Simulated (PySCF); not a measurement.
**CH5O+ (SMILES C[OH2+]) at 6 levels**

Aim: a comparison of 6 runs (BCCD(T)/STO-3G, CCSDT(Q)/STO-3G, CCSDT/STO-3G, CISD/STO-3G, CCSD(T)/STO-3G, FCI/STO-3G) of CH5O+. The job is set up through a Python script.

The results are computed with PySCF 2.14.0.

4 further runs of the same task are left out: 4 set aside as unsound or not needed.

### Step 1. The molecule

CH5O+: 7 atoms, total charge +1, spin state singlet. As SMILES, `C[OH2+]`. The shape is that of a PBE0-D4/def2-TZVP optimisation.

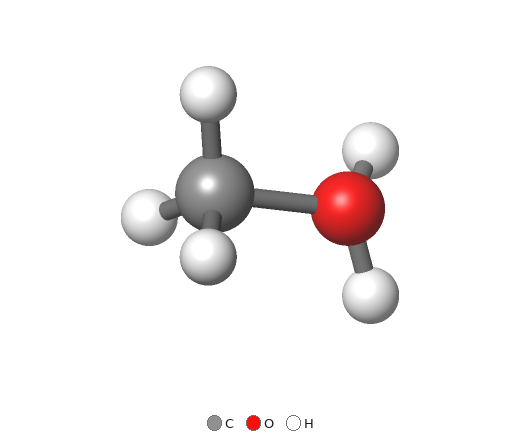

The structure, seen from a chosen angle (carbon grey, oxygen red, hydrogen white).

### Step 2. The energy at BCCD(T)/STO-3G (run 1)

The input, calc.py:

```python
from pyscf import gto, scf, cc
from pyscf.cc.bccd import bccd_kernel_

molecule = gto.Mole()
molecule.atom = '''
C   -0.310200  -0.443600  -0.333100
O    0.309300   0.508700   0.643200
H   -0.013400  -1.429700   0.011600
H   -1.380700  -0.292600  -0.230000
H    0.059900  -0.210100  -1.328200
H    0.058900   1.440400   0.510200
H    1.276200   0.426900   0.726300
'''
molecule.basis = 'sto-3g'
molecule.max_memory = 1860
molecule.spin = 0
molecule.charge = 1
molecule.verbose = 3
molecule.build()

hf = scf.RHF(molecule)
hf.conv_tol = 1e-10
hf.kernel()
if not hf.converged:
    hf = hf.newton().run(hf.mo_coeff, hf.mo_occ)

mycc = cc.CCSD(hf, frozen=2).run()
mycc = bccd_kernel_(mycc, diis=True)
e_t = mycc.ccsd_t()
e_tot = mycc.e_tot + e_t
print(f'total energy: {e_tot:.8f} hartree')
```

The run is started by

```sh
$ OMP_NUM_THREADS=1 python calc.py
```

Standard output:

```text
converged SCF energy = -113.928476329195
E(CCSD) = -114.0565322055215  E_corr = -0.1280558763260679
BCCD loop starts.

[... 19 lines left out ...]
CCSD converged
[... 22 lines left out ...]
CCSD converged
[... 3 lines left out ...]
******** <class 'pyscf.cc.ccsd.CCSD'> ********
CC2 = 0
CCSD nocc = 7, nmo = 13
frozen orbitals 2
max_cycle = 50
direct = 0
conv_tol = 1e-07
conv_tol_normt = 1e-05
diis_space = 6
diis_start_cycle = 0
diis_start_energy_diff = 1e+09
Init E_corr(CCSD) = -0.129065790912311
cycle = 1  E_corr(CCSD) = -0.129078435583483  dE = -1.26446712e-05  norm(t1,t2) = 0.000162668
cycle = 2  E_corr(CCSD) = -0.1290744910203  dE = 3.94456318e-06  norm(t1,t2) = 1.58698e-05
cycle = 3  E_corr(CCSD) = -0.129073500045629  dE = 9.90974671e-07  norm(t1,t2) = 3.93494e-06
cycle = 4  E_corr(CCSD) = -0.129073341493357  dE = 1.58552272e-07  norm(t1,t2) = 7.04973e-07
cycle = 5  E_corr(CCSD) = -0.129073297791221  dE = 4.37021361e-08  norm(t1,t2) = 2.29076e-07
CCSD converged
E(CCSD) = -114.0563317039138  E_corr = -0.1290732977912206
BCC iter:    2  E:    -114.056331703914  dE:    1.565e-06  |t1|:    3.323e-06
CCSD(T) correction = -0.00113900548850329
total energy: -114.05747071 hartree
```

It took 1.1 s on 1 thread of Arm Neoverse N1, shared host; peak memory 0.1 GiB.

### Step 3. The energy at CCSDT(Q)/STO-3G (run 2)

The input, calc.py:

```python
from pyscf import gto, cc

mol = gto.M(
    atom='''
C   -0.310200  -0.443600  -0.333100
O    0.309300   0.508700   0.643200
H   -0.013400  -1.429700   0.011600
H   -1.380700  -0.292600  -0.230000
H    0.059900  -0.210100  -1.328200
H    0.058900   1.440400   0.510200
H    1.276200   0.426900   0.726300
''',
    spin=0,
    basis='sto-3g',
    charge=1,
    verbose=4,
    max_memory=1860,
)

calc0 = mol.RHF()
calc0.conv_tol = 1e-10
calc0.kernel()
if not calc0.converged:
    calc0 = calc0.newton().run(calc0.mo_coeff, calc0.mo_occ)

mycc = cc.CCSDT(calc0, frozen=2)
mycc.kernel()
e_bracket, e_q = mycc.ccsdt_q()
energy = mycc.e_tot + e_q
print('Final energy', energy)
```

The run is started by

```sh
$ OMP_NUM_THREADS=1 python calc.py
```

Standard output:

```text
PySCF version 2.14.0

[... 59 lines left out ...]
converged SCF energy = -113.928476329195
[... 16 lines left out ...]
WARN: A large `blksize` is being used, which may cause large memory consumption
[... 12 lines left out ...]
Init t2, MP2 energy = -114.025957575523  E_corr(MP2) -0.097481246327
[... 12 lines left out ...]
RCCSDT converged
[... 5 lines left out ...]
Final energy -114.0577859176138
```

It took 2.5 s on 1 thread of Arm Neoverse N1, shared host; peak memory 0.12 GiB.

### Step 4. A single-point energy at CCSDT/STO-3G (run 3)

The input, input.py:

```python
from pyscf import gto, scf, cc

mol = gto.M(
    atom='''
C     -0.310200    -0.443600    -0.333100
O      0.309300     0.508700     0.643200
H     -0.013400    -1.429700     0.011600
H     -1.380700    -0.292600    -0.230000
H      0.059900    -0.210100    -1.328200
H      0.058900     1.440400     0.510200
H      1.276200     0.426900     0.726300
''',
    charge=1,
    verbose=3,
    basis='sto-3g',
    max_memory=1860,
)

mf = scf.RHF(mol)
mf.conv_tol = 1e-10
mf.kernel()
if not mf.converged:
    mf = mf.newton().run(mf.mo_coeff, mf.mo_occ)

mycc = cc.CCSDT(mf, frozen=2)
mycc.kernel()
energy = mycc.e_tot
print('Final energy', energy)
```

The run is started by

```sh
$ OMP_NUM_THREADS=1 python input.py
```

Standard output:

```text
converged SCF energy = -113.928476329195
_make_eris_incore_RCCSDT

WARN: A large `blksize` is being used, which may cause large memory consumption
      for storing contraction intermediates. If memory is sufficient, consider using
      `pyscf.cc.rccsdt_highm.RCCSDT` instead.

RCCSDT converged
E(RCCSDT) = -114.0577738600518   E_corr = -0.129297530856328
E_corr(same-spin) = -0.00808202303162054
E_corr(oppo-spin) = -0.121215507824707
Final energy -114.05777386005178
```

Wall time 1.5 s (1 thread of Arm Neoverse N1, shared host); peak memory 0.11 GiB.

Runs 4 to 5 aren't shown in full; the table further down has their settings and results.

### Step 5. The energy at FCI/STO-3G (run 6)

The input, job.py:

```python
from pyscf import gto, mcscf
from pyscf import fci

mol = gto.Mole()
mol.atom = '''
C     -0.586193    -0.838283    -0.629468
O      0.584492     0.961304     1.215472
H     -0.025322    -2.701741     0.021921
H     -2.609145    -0.552934    -0.434637
H      0.113195    -0.397031    -2.509934
H      0.111305     2.721962     0.964138
H      2.411668     0.806724     1.372508
'''
mol.unit = 'bohr'
mol.verbose = 4
mol.charge = 1
mol.max_memory = 1860
mol.basis = 'sto-3g'
mol.spin = 0
mol.build()

mf = mol.RHF()
mf.conv_tol = 1e-10
mf.kernel()
if not mf.converged:
    mf = mf.newton().run(mf.mo_coeff, mf.mo_occ)

cas = mcscf.CASCI(mf, mf.mo_coeff.shape[-1] - 2, (mol.nelec[0] - 2, mol.nelec[1] - 2))  # full CI above the frozen core
cas.fcisolver = fci.direct_spin0.FCI(mol)  # even spin states alone
cas.kernel()
print('<S^2> = %.4f' % cas.fcisolver.spin_square(cas.ci, cas.ncas, cas.nelecas)[0])
etot = cas.e_tot
print('E(%s) = %.9f' % ('FCI', etot))
```

The run is started by

```sh
$ OMP_NUM_THREADS=1 python job.py
```

Standard output:

```text
PySCF version 2.14.0

[... 59 lines left out ...]
converged SCF energy = -113.928476315141
[... 1 line left out ...]
******** <class 'pyscf.mcscf.casci.CASCI'> ********
CAS (7e+7e, 13o), ncore = 2, nvir = 0
natorb = False
canonicalization = True
sorting_mo_energy = False
******** <class 'pyscf.fci.direct_spin0.FCISolver'> ********
max. cycles = 100
conv_tol = 1e-10
davidson only = False
linear dependence = 1e-14
level shift = 0.001
max iter space = 12
nroots = 1
pspace_size = 400
spin = None
Density matrix diagonal elements [1.99038901 1.98272649 1.9768722  1.97992096 1.97978558 1.97569131
 1.98144859 0.02358435 0.02481361 0.02249632 0.02077009 0.0216352
 0.01986629]
CASCI converged
CASCI E = -114.057784464906  E(CI) = -53.5094360229365  S^2 = 0.0000000
<S^2> = 0.0000
E(FCI) = -114.057784465
```

It took 62 s on 1 thread of Arm Neoverse N1, shared host; peak memory 0.76 GiB.

### Step 6. All runs side by side

| run | level | energy (Eh) | correlation energy (mEh) | wall time |
| --- | --- | --- | --- | --- |
| 1 | BCCD(T)/STO-3G | -114.057471 | -129.0 | 1.1 s |
| 2 | CCSDT(Q)/STO-3G | -114.057786 | -129.3 | 2.5 s |
| 3 | CCSDT/STO-3G | -114.057774 | -129.3 | 1.5 s |
| 4 | CISD/STO-3G | -114.050561 | -122.1 | 1 s |
| 5 | CCSD(T)/STO-3G | -114.057498 | -129.0 | 1.1 s |
| 6 | FCI/STO-3G | -114.057784 | -129.3 | 62 s |

### Step 7. What came out

```
                                          quantity          value
                               run 6: total energy  -114.05778 Eh
        run 6: HOMO energy (Hartree–Fock orbitals)      -21.08 eV
        run 6: LUMO energy (Hartree–Fock orbitals)        3.16 eV
      run 6: HOMO–LUMO gap (Hartree–Fock orbitals)       24.25 eV
run 6: correlation energy (2 core orbitals frozen)     -129.3 mEh
```

**Reading.** Against full CI in this basis: BCCD(T) +0.3 mEh; CCSDT(Q) -0.0 mEh; CCSDT +0.0 mEh; CISD +7.2 mEh; CCSD(T) +0.3 mEh. In runs 1, 2, 3, 4, 5, 6 the basis is minimal, so the values are rough. All runs together took 69 s, the longest 62 s.
